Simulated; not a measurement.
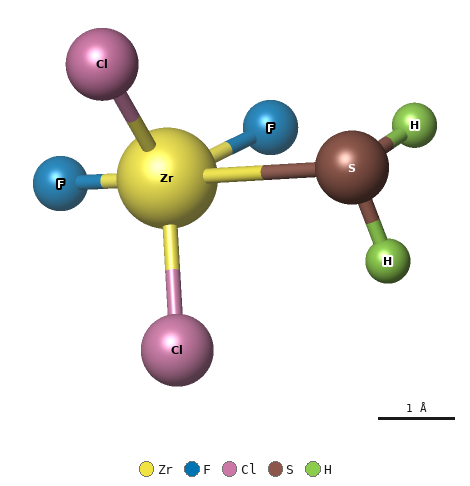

**Figure 1.** The input geometry (ball-and-stick view, seen at a tilt). Sticks mark near contacts. Bond lengths as drawn: Cl–Zr 2.37 to 2.38 Å, F–Zr 1.90 to 1.91 Å, H–S 1.35 Å and S–Zr 3.07 Å.

## Molecular dynamics of ZrH2SCl2F2 (part 1 of 4)

- system: ZrH2SCl2F2
- method: RKS B3LYP/def2-SVP

It belongs to a series of runs on one base structure; here: dynamics from the highest image of the converged band.

What the program printed
```
Engine: dft, aarch64-unknown-linux-gnu
Functional definition: B3LYP
  parameter a0 = 0.2
  parameter ax = 0.72
  parameter ac = 0.81
  exchange = (1 - a0 - ax)*slater_x + ax*b88_x + a0*exact_x
  correlation = (1 - ac)*vwn_rpa_c + ac*lyp_c
1258 factors; integrals over basis functions are off by at most 2.5e-4 eV
mean field evaluation 1: about -42618.0583 eV, gradient 5.3e1 eV
mean field evaluation 2: about -42578.2473 eV, gradient 1.7e2 eV
mean field evaluation 4: about -42622.9607 eV, gradient 6.1e0 eV
mean field evaluation 8: about -42623.0629 eV, gradient 3.8e-1 eV
mean field evaluation 16: about -42623.0632 eV, gradient 5.3e-5 eV
mean field -42623.06324785 eV, -1566.3686834086 hartree, gradient 5.3e-5 eV, S^2 0.000000; 0 other end points of the search recorded, 0 dependent functions left out
the calculation of the forces begins
reference -42623.06358956 eV, -1566.3686959661 hartree; 41, 41 occupied and 82, 82 virtual orbitals, 1258 factors
md step     0: t =     0.00 fs  T =   300.0 K  F+E_penalty+E_count = -42623.06324785 eV  E_kin = 0.232668 eV  conserved = -42622.83057985 eV  (29 SCF iters)
these checks for a lower state are left out or cut short: starts, cluster_reference, orbital_swaps, neighbouring_geometries, increment
1258 factors; integrals over basis functions are off by at most 2.5e-4 eV
mean field -42623.06268141 eV, -1566.3686625922 hartree, gradient 1.5e-5 eV, S^2 0.000000; 0 other end points of the search recorded, 0 dependent functions left out
the calculation of the forces begins
reference -42623.06302302 eV, -1566.3686751463 hartree; 41, 41 occupied and 82, 82 virtual orbitals, 1258 factors
md step     1: t =     0.50 fs  T =   299.3 K  F+E_penalty+E_count = -42623.06268141 eV  E_kin = 0.232103 eV  conserved = -42622.83057804 eV  (26 SCF iters)
[... from here on the SCF iterations and repeated set-up lines of each step are left out, up to the last step ...]
md step     2: t =     1.00 fs  T =   297.3 K  F+E_penalty+E_count = -42623.06116574 eV  E_kin = 0.230592 eV  conserved = -42622.83057356 eV  (26 SCF iters)
md step     3: t =     1.50 fs  T =   294.2 K  F+E_penalty+E_count = -42623.05877365 eV  E_kin = 0.228206 eV  conserved = -42622.83056753 eV  (25 SCF iters)
md step     4: t =     2.00 fs  T =   290.2 K  F+E_penalty+E_count = -42623.05560397 eV  E_kin = 0.225043 eV  conserved = -42622.83056110 eV  (26 SCF iters)
md step     5: t =     2.50 fs  T =   285.2 K  F+E_penalty+E_count = -42623.05176230 eV  E_kin = 0.221207 eV  conserved = -42622.83055545 eV  (26 SCF iters)
md step     6: t =     3.00 fs  T =   279.5 K  F+E_penalty+E_count = -42623.04734259 eV  E_kin = 0.216791 eV  conserved = -42622.83055132 eV  (26 SCF iters)
md step     7: t =     3.50 fs  T =   273.2 K  F+E_penalty+E_count = -42623.04241573 eV  E_kin = 0.211867 eV  conserved = -42622.83054882 eV  (25 SCF iters)
md step     8: t =     4.00 fs  T =   266.2 K  F+E_penalty+E_count = -42623.03702778 eV  E_kin = 0.206480 eV  conserved = -42622.83054742 eV  (26 SCF iters)
md step     9: t =     4.50 fs  T =   258.7 K  F+E_penalty+E_count = -42623.03120812 eV  E_kin = 0.200662 eV  conserved = -42622.83054606 eV  (26 SCF iters)
md step    10: t =     5.00 fs  T =   250.7 K  F+E_penalty+E_count = -42623.02498494 eV  E_kin = 0.194441 eV  conserved = -42622.83054370 eV  (26 SCF iters)
md step    11: t =     5.50 fs  T =   242.2 K  F+E_penalty+E_count = -42623.01840215 eV  E_kin = 0.187863 eV  conserved = -42622.83053940 eV  (26 SCF iters)
md step    12: t =     6.00 fs  T =   233.4 K  F+E_penalty+E_count = -42623.01153328 eV  E_kin = 0.181001 eV  conserved = -42622.83053278 eV  (26 SCF iters)
md step    13: t =     6.50 fs  T =   224.3 K  F+E_penalty+E_count = -42623.00448773 eV  E_kin = 0.173964 eV  conserved = -42622.83052409 eV  (26 SCF iters)
md step    14: t =     7.00 fs  T =   215.2 K  F+E_penalty+E_count = -42622.99740732 eV  E_kin = 0.166893 eV  conserved = -42622.83051397 eV  (26 SCF iters)
md step    15: t =     7.50 fs  T =   206.2 K  F+E_penalty+E_count = -42622.99045506 eV  E_kin = 0.159952 eV  conserved = -42622.83050352 eV  (26 SCF iters)
md step    16: t =     8.00 fs  T =   197.7 K  F+E_penalty+E_count = -42622.98379754 eV  E_kin = 0.153304 eV  conserved = -42622.83049393 eV  (26 SCF iters)
md step    17: t =     8.50 fs  T =   189.7 K  F+E_penalty+E_count = -42622.97758579 eV  E_kin = 0.147100 eV  conserved = -42622.83048606 eV  (25 SCF iters)
md step    18: t =     9.00 fs  T =   182.4 K  F+E_penalty+E_count = -42622.97193935 eV  E_kin = 0.141458 eV  conserved = -42622.83048129 eV  (25 SCF iters)
md step    19: t =     9.50 fs  T =   175.9 K  F+E_penalty+E_count = -42622.96693289 eV  E_kin = 0.136453 eV  conserved = -42622.83047944 eV  (25 SCF iters)
md step    20: t =    10.00 fs  T =   170.3 K  F+E_penalty+E_count = -42622.96259383 eV  E_kin = 0.132113 eV  conserved = -42622.83048034 eV  (25 SCF iters)
md step    21: t =    10.50 fs  T =   165.6 K  F+E_penalty+E_count = -42622.95890581 eV  E_kin = 0.128423 eV  conserved = -42622.83048327 eV  (25 SCF iters)
md step    22: t =    11.00 fs  T =   161.6 K  F+E_penalty+E_count = -42622.95581994 eV  E_kin = 0.125333 eV  conserved = -42622.83048726 eV  (29 SCF iters)
md step    23: t =    11.50 fs  T =   158.3 K  F+E_penalty+E_count = -42622.95327053 eV  E_kin = 0.122779 eV  conserved = -42622.83049122 eV  (25 SCF iters)
md step    24: t =    12.00 fs  T =   155.6 K  F+E_penalty+E_count = -42622.95119229 eV  E_kin = 0.120698 eV  conserved = -42622.83049419 eV  (25 SCF iters)
md step    25: t =    12.50 fs  T =   153.5 K  F+E_penalty+E_count = -42622.94953522 eV  E_kin = 0.119040 eV  conserved = -42622.83049570 eV  (25 SCF iters)
md step    26: t =    13.00 fs  T =   151.9 K  F+E_penalty+E_count = -42622.94827309 eV  E_kin = 0.117777 eV  conserved = -42622.83049567 eV  (26 SCF iters)
md step    27: t =    13.50 fs  T =   150.7 K  F+E_penalty+E_count = -42622.94740412 eV  E_kin = 0.116910 eV  conserved = -42622.83049462 eV  (26 SCF iters)
md step    28: t =    14.00 fs  T =   150.1 K  F+E_penalty+E_count = -42622.94694264 eV  E_kin = 0.116449 eV  conserved = -42622.83049344 eV  (26 SCF iters)
md step    29: t =    14.50 fs  T =   150.1 K  F+E_penalty+E_count = -42622.94690481 eV  E_kin = 0.116411 eV  conserved = -42622.83049372 eV  (26 SCF iters)
md step    30: t =    15.00 fs  T =   150.6 K  F+E_penalty+E_count = -42622.94728950 eV  E_kin = 0.116794 eV  conserved = -42622.83049559 eV  (26 SCF iters)
md step    31: t =    15.50 fs  T =   151.6 K  F+E_penalty+E_count = -42622.94806627 eV  E_kin = 0.117566 eV  conserved = -42622.83049985 eV  (26 SCF iters)
md step    32: t =    16.00 fs  T =   153.0 K  F+E_penalty+E_count = -42622.94916683 eV  E_kin = 0.118661 eV  conserved = -42622.83050631 eV  (26 SCF iters)
md step    33: t =    16.50 fs  T =   154.7 K  F+E_penalty+E_count = -42622.95048870 eV  E_kin = 0.119975 eV  conserved = -42622.83051413 eV  (26 SCF iters)
md step    34: t =    17.00 fs  T =   156.5 K  F+E_penalty+E_count = -42622.95190810 eV  E_kin = 0.121386 eV  conserved = -42622.83052205 eV  (26 SCF iters)
md step    35: t =    17.50 fs  T =   158.3 K  F+E_penalty+E_count = -42622.95329928 eV  E_kin = 0.122770 eV  conserved = -42622.83052879 eV  (26 SCF iters)
md step    36: t =    18.00 fs  T =   159.9 K  F+E_penalty+E_count = -42622.95455467 eV  E_kin = 0.124021 eV  conserved = -42622.83053324 eV  (26 SCF iters)
md step    37: t =    18.50 fs  T =   161.3 K  F+E_penalty+E_count = -42622.95560122 eV  E_kin = 0.125066 eV  conserved = -42622.83053508 eV  (26 SCF iters)
md step    38: t =    19.00 fs  T =   162.3 K  F+E_penalty+E_count = -42622.95640775 eV  E_kin = 0.125873 eV  conserved = -42622.83053435 eV  (26 SCF iters)
md step    39: t =    19.50 fs  T =   163.0 K  F+E_penalty+E_count = -42622.95698342 eV  E_kin = 0.126452 eV  conserved = -42622.83053171 eV  (26 SCF iters)
md step    40: t =    20.00 fs  T =   163.5 K  F+E_penalty+E_count = -42622.95736742 eV  E_kin = 0.126839 eV  conserved = -42622.83052817 eV  (26 SCF iters)
md step    41: t =    20.50 fs  T =   163.9 K  F+E_penalty+E_count = -42622.95761311 eV  E_kin = 0.127088 eV  conserved = -42622.83052482 eV  (26 SCF iters)
md step    42: t =    21.00 fs  T =   164.1 K  F+E_penalty+E_count = -42622.95777062 eV  E_kin = 0.127248 eV  conserved = -42622.83052263 eV  (26 SCF iters)
md step    43: t =    21.50 fs  T =   164.2 K  F+E_penalty+E_count = -42622.95787183 eV  E_kin = 0.127350 eV  conserved = -42622.83052220 eV  (26 SCF iters)
md step    44: t =    22.00 fs  T =   164.3 K  F+E_penalty+E_count = -42622.95792068 eV  E_kin = 0.127397 eV  conserved = -42622.83052368 eV  (26 SCF iters)
md step    45: t =    22.50 fs  T =   164.2 K  F+E_penalty+E_count = -42622.95789096 eV  E_kin = 0.127364 eV  conserved = -42622.83052674 eV  (30 SCF iters)
md step    46: t =    23.00 fs  T =   164.0 K  F+E_penalty+E_count = -42622.95773155 eV  E_kin = 0.127201 eV  conserved = -42622.83053065 eV  (26 SCF iters)
md step    47: t =    23.50 fs  T =   163.6 K  F+E_penalty+E_count = -42622.95737816 eV  E_kin = 0.126844 eV  conserved = -42622.83053442 eV  (26 SCF iters)
md step    48: t =    24.00 fs  T =   162.8 K  F+E_penalty+E_count = -42622.95676909 eV  E_kin = 0.126232 eV  conserved = -42622.83053702 eV  (26 SCF iters)
md step    49: t =    24.50 fs  T =   161.6 K  F+E_penalty+E_count = -42622.95586134 eV  E_kin = 0.125324 eV  conserved = -42622.83053764 eV  (26 SCF iters)
md step    50: t =    25.00 fs  T =   160.0 K  F+E_penalty+E_count = -42622.95464338 eV  E_kin = 0.124107 eV  conserved = -42622.83053595 eV  (26 SCF iters)
md step    51: t =    25.50 fs  T =   158.1 K  F+E_penalty+E_count = -42622.95314090 eV  E_kin = 0.122609 eV  conserved = -42622.83053205 eV  (26 SCF iters)
md step    52: t =    26.00 fs  T =   155.9 K  F+E_penalty+E_count = -42622.95141398 eV  E_kin = 0.120887 eV  conserved = -42622.83052668 eV  (26 SCF iters)
md step    53: t =    26.50 fs  T =   153.5 K  F+E_penalty+E_count = -42622.94954536 eV  E_kin = 0.119024 eV  conserved = -42622.83052107 eV  (26 SCF iters)
md step    54: t =    27.00 fs  T =   151.0 K  F+E_penalty+E_count = -42622.94762228 eV  E_kin = 0.117106 eV  conserved = -42622.83051642 eV  (26 SCF iters)
md step    55: t =    27.50 fs  T =   148.5 K  F+E_penalty+E_count = -42622.94571719 eV  E_kin = 0.115203 eV  conserved = -42622.83051373 eV  (26 SCF iters)
md step    56: t =    28.00 fs  T =   146.2 K  F+E_penalty+E_count = -42622.94387239 eV  E_kin = 0.113359 eV  conserved = -42622.83051344 eV  (26 SCF iters)
md step    57: t =    28.50 fs  T =   143.9 K  F+E_penalty+E_count = -42622.94209326 eV  E_kin = 0.111578 eV  conserved = -42622.83051525 eV  (25 SCF iters)
md step    58: t =    29.00 fs  T =   141.6 K  F+E_penalty+E_count = -42622.94035265 eV  E_kin = 0.109834 eV  conserved = -42622.83051829 eV  (26 SCF iters)
md step    59: t =    29.50 fs  T =   139.4 K  F+E_penalty+E_count = -42622.93860463 eV  E_kin = 0.108083 eV  conserved = -42622.83052121 eV  (26 SCF iters)
md step    60: t =    30.00 fs  T =   137.0 K  F+E_penalty+E_count = -42622.93680460 eV  E_kin = 0.106282 eV  conserved = -42622.83052291 eV  (26 SCF iters)
md step    61: t =    30.50 fs  T =   134.6 K  F+E_penalty+E_count = -42622.93492852 eV  E_kin = 0.104406 eV  conserved = -42622.83052238 eV  (26 SCF iters)
md step    62: t =    31.00 fs  T =   132.1 K  F+E_penalty+E_count = -42622.93298767 eV  E_kin = 0.102468 eV  conserved = -42622.83051928 eV  (26 SCF iters)
md step    63: t =    31.50 fs  T =   129.6 K  F+E_penalty+E_count = -42622.93103398 eV  E_kin = 0.100520 eV  conserved = -42622.83051390 eV  (26 SCF iters)
md step    64: t =    32.00 fs  T =   127.2 K  F+E_penalty+E_count = -42622.92915548 eV  E_kin = 0.098648 eV  conserved = -42622.83050705 eV  (26 SCF iters)
md step    65: t =    32.50 fs  T =   125.0 K  F+E_penalty+E_count = -42622.92746331 eV  E_kin = 0.096963 eV  conserved = -42622.83049985 eV  (25 SCF iters)
md step    66: t =    33.00 fs  T =   123.2 K  F+E_penalty+E_count = -42622.92607379 eV  E_kin = 0.095580 eV  conserved = -42622.83049354 eV  (25 SCF iters)
md step    67: t =    33.50 fs  T =   122.0 K  F+E_penalty+E_count = -42622.92508927 eV  E_kin = 0.094600 eV  conserved = -42622.83048901 eV  (25 SCF iters)
md step    68: t =    34.00 fs  T =   121.3 K  F+E_penalty+E_count = -42622.92458257 eV  E_kin = 0.094096 eV  conserved = -42622.83048697 eV  (25 SCF iters)
md step    69: t =    34.50 fs  T =   121.3 K  F+E_penalty+E_count = -42622.92458699 eV  E_kin = 0.094100 eV  conserved = -42622.83048745 eV  (30 SCF iters)
md step    70: t =    35.00 fs  T =   122.0 K  F+E_penalty+E_count = -42622.92509467 eV  E_kin = 0.094605 eV  conserved = -42622.83049013 eV  (25 SCF iters)
md step    71: t =    35.50 fs  T =   123.2 K  F+E_penalty+E_count = -42622.92606237 eV  E_kin = 0.095568 eV  conserved = -42622.83049408 eV  (26 SCF iters)
md step    72: t =    36.00 fs  T =   125.0 K  F+E_penalty+E_count = -42622.92742459 eV  E_kin = 0.096926 eV  conserved = -42622.83049851 eV  (26 SCF iters)
md step    73: t =    36.50 fs  T =   127.1 K  F+E_penalty+E_count = -42622.92910924 eV  E_kin = 0.098607 eV  conserved = -42622.83050225 eV  (26 SCF iters)
md step    74: t =    37.00 fs  T =   129.6 K  F+E_penalty+E_count = -42622.93105456 eV  E_kin = 0.100550 eV  conserved = -42622.83050453 eV  (26 SCF iters)
md step    75: t =    37.50 fs  T =   132.4 K  F+E_penalty+E_count = -42622.93322166 eV  E_kin = 0.102717 eV  conserved = -42622.83050504 eV  (26 SCF iters)
md step    76: t =    38.00 fs  T =   135.5 K  F+E_penalty+E_count = -42622.93559965 eV  E_kin = 0.105096 eV  conserved = -42622.83050384 eV  (26 SCF iters)
md step    77: t =    38.50 fs  T =   138.9 K  F+E_penalty+E_count = -42622.93820269 eV  E_kin = 0.107701 eV  conserved = -42622.83050195 eV  (26 SCF iters)
md step    78: t =    39.00 fs  T =   142.6 K  F+E_penalty+E_count = -42622.94105702 eV  E_kin = 0.110557 eV  conserved = -42622.83050045 eV  (26 SCF iters)
md step    79: t =    39.50 fs  T =   146.6 K  F+E_penalty+E_count = -42622.94418342 eV  E_kin = 0.113683 eV  conserved = -42622.83050054 eV  (26 SCF iters)
md step    80: t =    40.00 fs  T =   151.0 K  F+E_penalty+E_count = -42622.94757851 eV  E_kin = 0.117075 eV  conserved = -42622.83050310 eV  (26 SCF iters)
md step    81: t =    40.50 fs  T =   155.6 K  F+E_penalty+E_count = -42622.95120095 eV  E_kin = 0.120692 eV  conserved = -42622.83050847 eV  (26 SCF iters)
md step    82: t =    41.00 fs  T =   160.5 K  F+E_penalty+E_count = -42622.95496671 eV  E_kin = 0.124451 eV  conserved = -42622.83051615 eV  (26 SCF iters)
md step    83: t =    41.50 fs  T =   165.3 K  F+E_penalty+E_count = -42622.95875592 eV  E_kin = 0.128231 eV  conserved = -42622.83052520 eV  (26 SCF iters)
md step    84: t =    42.00 fs  T =   170.1 K  F+E_penalty+E_count = -42622.96242873 eV  E_kin = 0.131895 eV  conserved = -42622.83053420 eV  (26 SCF iters)
md step    85: t =    42.50 fs  T =   174.5 K  F+E_penalty+E_count = -42622.96584688 eV  E_kin = 0.135305 eV  conserved = -42622.83054178 eV  (26 SCF iters)
md step    86: t =    43.00 fs  T =   178.4 K  F+E_penalty+E_count = -42622.96889458 eV  E_kin = 0.138348 eV  conserved = -42622.83054697 eV  (26 SCF iters)
md step    87: t =    43.50 fs  T =   181.7 K  F+E_penalty+E_count = -42622.97149349 eV  E_kin = 0.140944 eV  conserved = -42622.83054941 eV  (26 SCF iters)
md step    88: t =    44.00 fs  T =   184.5 K  F+E_penalty+E_count = -42622.97360838 eV  E_kin = 0.143059 eV  conserved = -42622.83054936 eV  (26 SCF iters)
md step    89: t =    44.50 fs  T =   186.6 K  F+E_penalty+E_count = -42622.97524279 eV  E_kin = 0.144695 eV  conserved = -42622.83054756 eV  (26 SCF iters)
md step    90: t =    45.00 fs  T =   188.1 K  F+E_penalty+E_count = -42622.97642651 eV  E_kin = 0.145881 eV  conserved = -42622.83054517 eV  (26 SCF iters)
md step    91: t =    45.50 fs  T =   189.1 K  F+E_penalty+E_count = -42622.97719803 eV  E_kin = 0.146655 eV  conserved = -42622.83054325 eV  (26 SCF iters)
md step    92: t =    46.00 fs  T =   189.6 K  F+E_penalty+E_count = -42622.97758698 eV  E_kin = 0.147044 eV  conserved = -42622.83054275 eV  (26 SCF iters)
md step    93: t =    46.50 fs  T =   189.6 K  F+E_penalty+E_count = -42622.97759964 eV  E_kin = 0.147056 eV  conserved = -42622.83054414 eV  (30 SCF iters)
md step    94: t =    47.00 fs  T =   189.1 K  F+E_penalty+E_count = -42622.97721142 eV  E_kin = 0.146664 eV  conserved = -42622.83054735 eV  (26 SCF iters)
md step    95: t =    47.50 fs  T =   188.0 K  F+E_penalty+E_count = -42622.97636748 eV  E_kin = 0.145816 eV  conserved = -42622.83055191 eV  (26 SCF iters)
md step    96: t =    48.00 fs  T =   186.2 K  F+E_penalty+E_count = -42622.97499128 eV  E_kin = 0.144434 eV  conserved = -42622.83055685 eV  (26 SCF iters)
md step    97: t =    48.50 fs  T =   183.7 K  F+E_penalty+E_count = -42622.97299994 eV  E_kin = 0.142439 eV  conserved = -42622.83056100 eV  (26 SCF iters)
md step    98: t =    49.00 fs  T =   180.2 K  F+E_penalty+E_count = -42622.97032304 eV  E_kin = 0.139760 eV  conserved = -42622.83056325 eV  (26 SCF iters)
md step    99: t =    49.50 fs  T =   175.8 K  F+E_penalty+E_count = -42622.96692081 eV  E_kin = 0.136358 eV  conserved = -42622.83056275 eV  (25 SCF iters)
md step   100: t =    50.00 fs  T =   170.5 K  F+E_penalty+E_count = -42622.96279754 eV  E_kin = 0.132238 eV  conserved = -42622.83055915 eV  (26 SCF iters)
md step   101: t =    50.50 fs  T =   164.3 K  F+E_penalty+E_count = -42622.95800672 eV  E_kin = 0.127454 eV  conserved = -42622.83055283 eV  (26 SCF iters)
md step   102: t =    51.00 fs  T =   157.4 K  F+E_penalty+E_count = -42622.95264564 eV  E_kin = 0.122101 eV  conserved = -42622.83054474 eV  (26 SCF iters)
md step   103: t =    51.50 fs  T =   150.0 K  F+E_penalty+E_count = -42622.94684033 eV  E_kin = 0.116304 eV  conserved = -42622.83053622 eV  (26 SCF iters)
md step   104: t =    52.00 fs  T =   142.1 K  F+E_penalty+E_count = -42622.94072442 eV  E_kin = 0.110196 eV  conserved = -42622.83052876 eV  (26 SCF iters)
md step   105: t =    52.50 fs  T =   134.0 K  F+E_penalty+E_count = -42622.93441670 eV  E_kin = 0.103893 eV  conserved = -42622.83052335 eV  (27 SCF iters)
md step   106: t =    53.00 fs  T =   125.7 K  F+E_penalty+E_count = -42622.92800468 eV  E_kin = 0.097484 eV  conserved = -42622.83052042 eV  (26 SCF iters)
md step   107: t =    53.50 fs  T =   117.4 K  F+E_penalty+E_count = -42622.92153777 eV  E_kin = 0.091018 eV  conserved = -42622.83051962 eV  (26 SCF iters)
md step   108: t =    54.00 fs  T =   109.0 K  F+E_penalty+E_count = -42622.91503273 eV  E_kin = 0.084513 eV  conserved = -42622.83051994 eV  (26 SCF iters)
md step   109: t =    54.50 fs  T =   100.5 K  F+E_penalty+E_count = -42622.90848898 eV  E_kin = 0.077969 eV  conserved = -42622.83051999 eV  (26 SCF iters)
md step   110: t =    55.00 fs  T =    92.1 K  F+E_penalty+E_count = -42622.90190958 eV  E_kin = 0.071391 eV  conserved = -42622.83051866 eV  (26 SCF iters)
md step   111: t =    55.50 fs  T =    83.6 K  F+E_penalty+E_count = -42622.89532034 eV  E_kin = 0.064805 eV  conserved = -42622.83051495 eV  (26 SCF iters)
md step   112: t =    56.00 fs  T =    75.1 K  F+E_penalty+E_count = -42622.88878352 eV  E_kin = 0.058275 eV  conserved = -42622.83050870 eV  (26 SCF iters)
```

The B3LYP/def2-SVP dynamics run behind this (8 atoms in its input) took 8.8 min of wall time on 4 threads of Arm Neoverse V1, with a peak memory of 0.34 GiB. The command was `dft run input.yaml --threads 4 --pin off --max-ram 5120MiB --backend cpu --events-out ev --progress --plain --runs-dir out`. The host was shared, so the time is rough. The program was a development build.
